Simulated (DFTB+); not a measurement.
# C5H11N: single-point calculation

The run: single-point calculation of C5H11N. Method and program: DFTB2, R-SCC (DFTB+ 25.1).

The geometry comes from this level: GFN2-xTB.

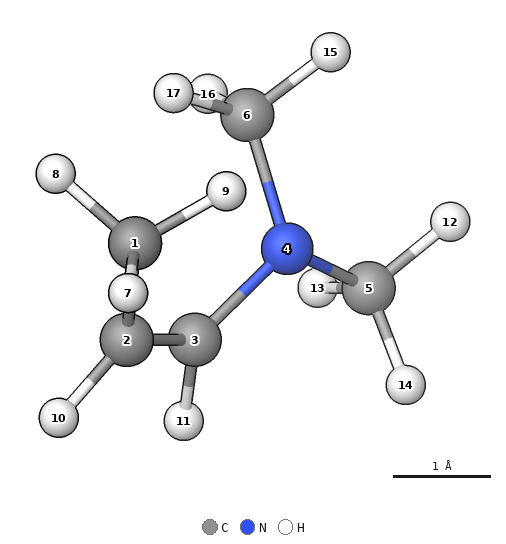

Figure 1. The structure as given in the input (ball-and-stick view, seen at a tilt; atoms are numbered from 1 in the order of the input). Bond lengths as drawn: C–C 1.33 to 1.50 Å, C–H 1.08 to 1.10 Å and C–N 1.40 to 1.45 Å.

Input file (dftb_in.hsd)
```
# DFTB2 single point
Geometry = GenFormat {
  <<< "geo.gen"
}
Hamiltonian = DFTB {
  SCC = Yes
  SlaterKosterFiles = Type2FileNames {
    Prefix = "slakos/"
    Separator = ""
    Suffix = ".spl"
    LowerCaseTypeName = Yes
  }
  MaxAngularMomentum = {
    C = "p"
    N = "p"
    H = "s"
  }
  SCCTolerance = 0.0001
}
Options = {
  WriteResultsTag = Yes
}
ParserOptions = {
  ParserVersion = 14
}
```

File geo.gen
```
17 C
C N H
   1  1      1.884720     -0.564370      1.228830
   2  1      1.253030     -1.206970      0.034450
   3  1      0.237720     -0.731800     -0.683800
   4  2     -0.452670      0.460920     -0.461400
   5  1     -1.275000      0.898380     -1.565080
   6  1     -1.113650      0.637880      0.814810
   7  3      2.964750     -0.703880      1.187780
   8  3      1.535070     -1.017060      2.159600
   9  3      1.672200      0.501680      1.252270
  10  3      1.685790     -2.148700     -0.271060
  11  3     -0.062090     -1.274430     -1.576450
  12  3     -1.580520      1.930310     -1.389300
  13  3     -2.182990      0.286770     -1.689160
  14  3     -0.698330      0.861340     -2.487730
  15  3     -1.185520      1.703960      1.039870
  16  3     -2.130990      0.218830      0.804790
  17  3     -0.551510      0.147150      1.601590
```

Run on 1 thread of Intel Xeon (Granite Rapids), 160 GiB of memory available, shared host.

Launched with:
```bash
dftb+ > run.log
```

What the program printed
```
|  DFTB+ development version (commit: a23bfb2)

Reading input file 'dftb_in.hsd'
Parser version: 14

--------------------------------------------------------------------------------
Reading SK-files:
./slakos/cc.spl
./slakos/cn.spl
./slakos/ch.spl
./slakos/nn.spl
./slakos/nh.spl
./slakos/hh.spl
Done.

Processed input in HSD format written to 'dftb_pin.hsd'

Starting initialization...
--------------------------------------------------------------------------------
OpenMP threads:              1
Chosen random seed:          486115685
Current stacksize:           unlimited
Mode:                        Static calculation
Self consistent charges:     Yes
SCC-tolerance:                 0.100000E-03
Max. scc iterations:                    100
Shell resolved Hubbard:      No
Spin polarisation:           No
Nr. of up electrons:            18.000000
Nr. of down electrons:          18.000000
Periodic boundaries:         No
Electronic solver:           Relatively robust
Mixer:                       Broyden mixer
Mixing parameter:                  0.200000
Nr. of chrg. vec. in memory:            100
Max. SCC-cycles:                        100
Electronic temperature:              0.100000E-07 H      0.272114E-06 eV
Initial charges:             Set automatically (system chrg:   0.000E+00)
Included shells:             C:  s, p
                             N:  s, p
                             H:  s
Extra options:
                             Mulliken analysis

--------------------------------------------------------------------------------

***  Geometry step: 0

 iSCC Total electronic   Diff electronic      SCC error
    1   -0.15460685E+02    0.00000000E+00    0.30234030E+00
    2   -0.15464990E+02   -0.15460685E+02    0.19625323E+00
    3   -0.15468287E+02   -0.43049410E-02    0.18097893E-01
    4   -0.15468305E+02   -0.32976202E-02    0.22984598E-02
    5   -0.15468306E+02   -0.17949329E-04    0.11818995E-02
    6   -0.15468306E+02   -0.18252550E-06    0.27466833E-03
    7   -0.15468306E+02   -0.12500013E-06    0.71763087E-04

Total Energy:                      -15.0586424991 H         -409.7665 eV
Extrapolated to 0K:                -15.0586424991 H         -409.7665 eV
Total Mermin free energy:          -15.0586424991 H         -409.7665 eV
Force related energy:              -15.0586424991 H         -409.7665 eV

--------------------------------------------------------------------------------
--------------------------------------------------------------------------------
--------------------------------------------------------------------------------
Missing                                +       0.00 (100.0%)       0.00 (100.0%)
Total                                  =       0.00 (100.0%)       0.00 (100.0%)
--------------------------------------------------------------------------------
```

File detailed.out
```
Fermi distribution function

Calculation with static geometry

********************************************************************************
 iSCC Total electronic   Diff electronic      SCC error
    7   -0.15468306E+02   -0.12500013E-06    0.71763087E-04
********************************************************************************

 Total charge:    -0.00000000

 Atomic gross charges (e)
 Atom           Charge
    1      -0.15010673
    2      -0.17147491
    3       0.00585944
    4      -0.10411473
    5      -0.08022642
    6      -0.07284861
    7       0.05501894
    8       0.05422359
    9       0.05829387
   10       0.06401777
   11       0.04844848
   12       0.04987572
   13       0.03955858
   14       0.05469894
   15       0.04362941
   16       0.03939975
   17       0.06574692

Nr. of electrons (up):     36.00000000
Atom populations (up)
 Atom       Population
    1       4.15010673
    2       4.17147491
    3       3.99414056
    4       5.10411473
    5       4.08022642
    6       4.07284861
    7       0.94498106
    8       0.94577641
    9       0.94170613
   10       0.93598223
   11       0.95155152
   12       0.95012428
   13       0.96044142
   14       0.94530106
   15       0.95637059
   16       0.96060025
   17       0.93425308

l-shell populations (up)
 Atom Sh.   l       Population
    1   1   0       1.24199307
    1   2   1       2.90811366
    2   1   0       1.20614697
    2   2   1       2.96532795
    3   1   0       1.17668871
    3   2   1       2.81745185
    4   1   0       1.35363182
    4   2   1       3.75048292
    5   1   0       1.22921654
    5   2   1       2.85100988
    6   1   0       1.22809422
    6   2   1       2.84475438
    7   1   0       0.94498106
    8   1   0       0.94577641
    9   1   0       0.94170613
   10   1   0       0.93598223
   11   1   0       0.95155152
   12   1   0       0.95012428
   13   1   0       0.96044142
   14   1   0       0.94530106
   15   1   0       0.95637059
   16   1   0       0.96060025
   17   1   0       0.93425308

Orbital populations (up)
 Atom Sh.   l   m       Population  Label
    1   1   0   0       1.24199307  s
    1   2   1  -1       0.97361877  p_y
    1   2   1   0       0.96095987  p_z
    1   2   1   1       0.97353502  p_x
    2   1   0   0       1.20614697  s
    2   2   1  -1       0.99201270  p_y
    2   2   1   0       0.98985700  p_z
    2   2   1   1       0.98345824  p_x
    3   1   0   0       1.17668871  s
    3   2   1  -1       0.88069476  p_y
    3   2   1   0       0.97566276  p_z
    3   2   1   1       0.96109432  p_x
    4   1   0   0       1.35363182  s
    4   2   1  -1       1.35560535  p_y
    4   2   1   0       1.01681693  p_z
    4   2   1   1       1.37806064  p_x
    5   1   0   0       1.22921654  s
    5   2   1  -1       0.97491978  p_y
    5   2   1   0       0.93019781  p_z
    5   2   1   1       0.94589228  p_x
    6   1   0   0       1.22809422  s
    6   2   1  -1       0.97838645  p_y
    6   2   1   0       0.91040161  p_z
    6   2   1   1       0.95596632  p_x
    7   1   0   0       0.94498106  s
    8   1   0   0       0.94577641  s
    9   1   0   0       0.94170613  s
   10   1   0   0       0.93598223  s
   11   1   0   0       0.95155152  s
   12   1   0   0       0.95012428  s
   13   1   0   0       0.96044142  s
   14   1   0   0       0.94530106  s
   15   1   0   0       0.95637059  s
   16   1   0   0       0.96060025  s
   17   1   0   0       0.93425308  s

Fermi level:                        -0.0861221826 H           -2.3435 eV
Band energy:                       -14.6946620019 H         -399.8621 eV
TS:                                  0.0000000000 H            0.0000 eV
Band free energy (E-TS):           -14.6946620019 H         -399.8621 eV
Extrapolated E(0K):                -14.6946620019 H         -399.8621 eV
Input / Output electrons (q):     36.0000000000     36.0000000000

Energy H0:                         -15.4750723436 H         -421.0981 eV
Energy SCC:                          0.0067666869 H            0.1841 eV
Total Electronic energy:           -15.4683056567 H         -420.9140 eV
Repulsive energy:                    0.4096631576 H           11.1475 eV
Total energy:                      -15.0586424991 H         -409.7665 eV
Extrapolated to 0:                 -15.0586424991 H         -409.7665 eV
Total Mermin free energy:          -15.0586424991 H         -409.7665 eV
Force related energy:              -15.0586424991 H         -409.7665 eV

Non-constrained calculation

SCC converged

Dipole moment:   -0.36361184    0.19710905   -0.01553036 au
Dipole moment:   -0.92420919    0.50100128   -0.03947423 Debye
```

File band.out
```
 KPT            1  SPIN            1  KWEIGHT    1.0000000000000000
     1    -21.1930  2.00000
     2    -17.4943  2.00000
     3    -15.9539  2.00000
     4    -15.4806  2.00000
     5    -13.7937  2.00000
     6    -11.9474  2.00000
     7    -10.8369  2.00000
     8    -10.4629  2.00000
     9    -10.2358  2.00000
    10     -9.4928  2.00000
    11     -9.1806  2.00000
    12     -8.9628  2.00000
    13     -8.8696  2.00000
    14     -8.5444  2.00000
    15     -8.1505  2.00000
    16     -7.7227  2.00000
    17     -6.8724  2.00000
    18     -4.7368  2.00000
    19      0.0498  0.00000
    20      8.1175  0.00000
    21      8.6211  0.00000
    22      8.9450  0.00000
    23      9.3606  0.00000
    24      9.4889  0.00000
    25     10.0411  0.00000
    26     10.2287  0.00000
    27     11.4492  0.00000
    28     12.0571  0.00000
    29     12.7363  0.00000
    30     14.1793  0.00000
    31     15.7484  0.00000
    32     15.9935  0.00000
    33     16.5099  0.00000
    34     19.2155  0.00000
    35     28.0901  0.00000
```

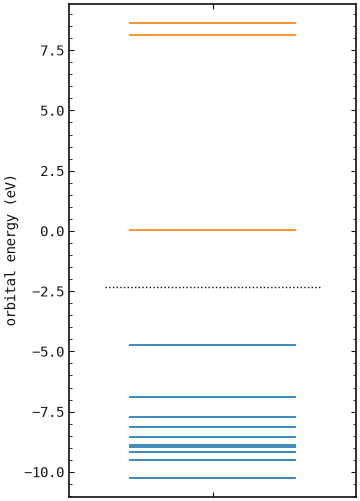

Figure 2. Orbital energies near the frontier; the dotted line parts filled from empty levels, and levels within 0.02 eV of each other stand side by side. Highest filled −4.74 eV, lowest empty 0.05 eV, 4.79 eV apart.

Results in brief

- outcome: converged
- total energy: −15.058642 hartree
- basis functions: 35
- HOMO: −4.74 eV
- LUMO: 0.05 eV
- dipole moment: 1.05 D
- peak memory: 0.073 GiB

Remarks

Settings chosen away from the usual ones: scf_conv.

Timing: the DFTB+ run behind this (17 atoms in its input) needed 0.06 s on one thread of Intel Xeon 6975P-C (Granite Rapids). The machine was shared with other jobs.
